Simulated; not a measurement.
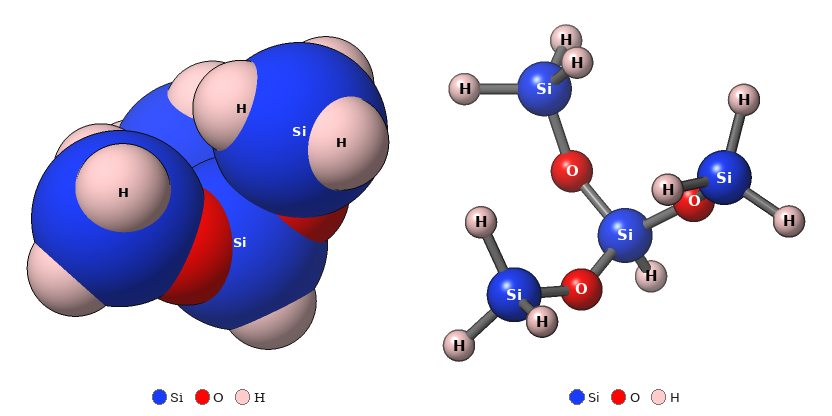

Two views of one molecule.

> Count the atoms of each element.

H₁₀O₃Si₄, 17 atoms: 10 hydrogen, 3 oxygen and 4 silicon.

> Count the bonded pairs by element.

10 Si–H, 6 O–Si. Sticks follow a distance rule.

More results for the same structure follow; atom numbers are the same in all pictures, views and colours differ. The computed structure is the end point of a PBE0-D4/def2-TZVP optimisation.

## Geometry

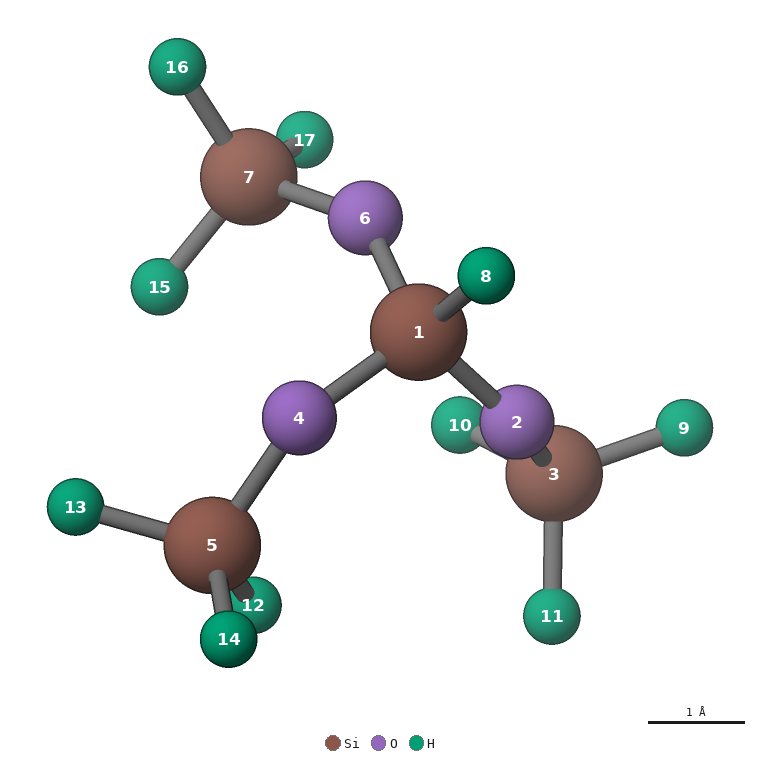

Give the bond lengths.

| bond | length (Å) |
| --- | --- |
| Si1–O2 | 1.622 |
| Si1–O4 | 1.623 |
| Si1–O6 | 1.623 |
| Si1–H8 | 1.467 |
| O2–Si3 | 1.638 |
| Si3–H9 | 1.483 |
| Si3–H10 | 1.487 |
| Si3–H11 | 1.483 |
| O4–Si5 | 1.638 |
| Si5–H12 | 1.487 |
| Si5–H13 | 1.483 |
| Si5–H14 | 1.483 |
| O6–Si7 | 1.638 |
| Si7–H15 | 1.488 |
| Si7–H16 | 1.483 |
| Si7–H17 | 1.483 |

## Vibrations

Harmonic vibrations computed with RKS PBE0-D4/def2-TZVP at a stationary point of the same level.

> List the wavenumbers.

45 modes: 25, 26, 26, 37, 39, 53, 77, 91, 92, 306, 307, 428, 554, 646, 647, 724, 726, 726, 741, 741, 746, 867, 867, 950, 951, 951, 958, 958, 960, 976, 976, 998, 1119, 1120, 1141, 2216, 2217, 2219, 2239, 2239, 2239, 2241, 2241, 2241, 2319 cm⁻¹.

## Dipole moment

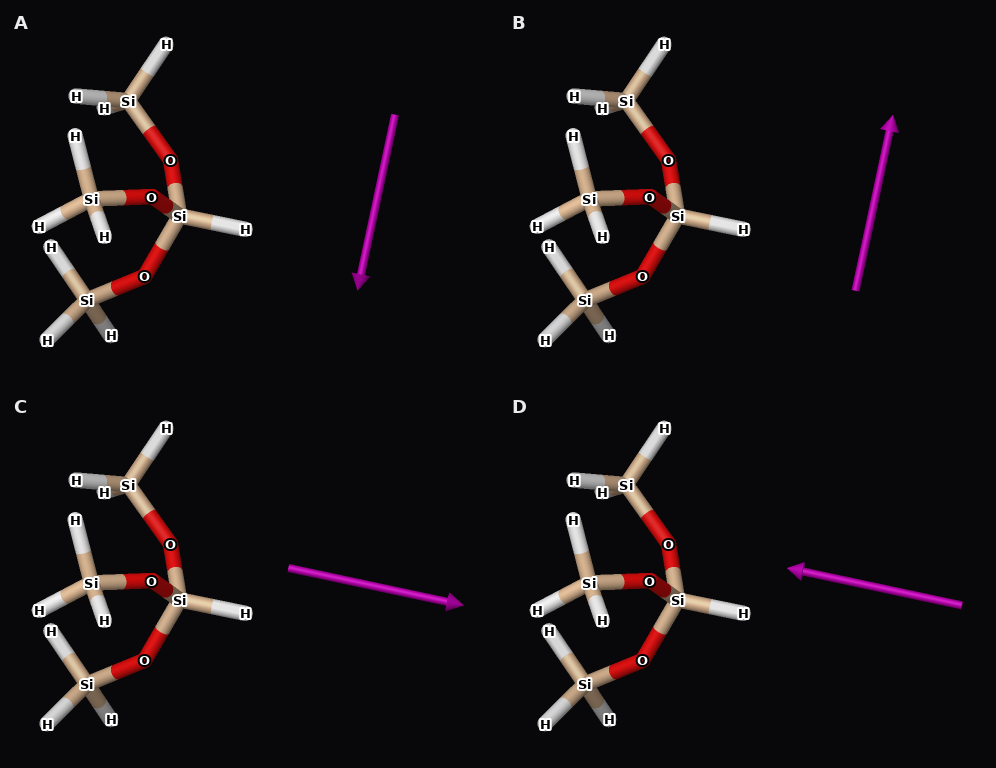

The same molecule four times, each with an arrow. Method: RKS PBE0-D4/def2-TZVP.

> Which arrow points along the dipole moment, from the negative to the positive end?

D. The dipole moment is 0.72 D.

## Charges

The questions are on Mulliken charges. Level of theory: RKS PBE0-D4/def2-TZVP.

Give the Mulliken charges atom by atom.

```csv
atom,value (e)
Si1,0.54
O2,−0.35
Si3,0.27
O4,−0.35
Si5,0.27
O6,−0.35
Si7,0.27
H8,−0.04
H9,−0.03
H10,−0.03
H11,−0.03
H12,−0.03
H13,−0.03
H14,−0.03
H15,−0.03
H16,−0.03
H17,−0.03
```

Mulliken values depend strongly on the basis set and can even reverse the polarity of a bond.

Wall-clock times with 17 atoms in the input: PBE0-D4/def2-TZVP relaxation, 2.9 min; PBE0-D4/def2-TZVP vibrational analysis, 3.3 min. They ran on one NVIDIA H100 GPU, with 4 threads of AMD EPYC 7R13. Launch command: `dft run in.yaml --threads 4 --pin off --events-out ev --progress --plain --max-ram 66560MiB --backend cuda --devices 0, --max-vram 37GiB`. Each time covers all that its run computed. The hosts and some GPUs were shared, so the times are rough. The program was a development build.
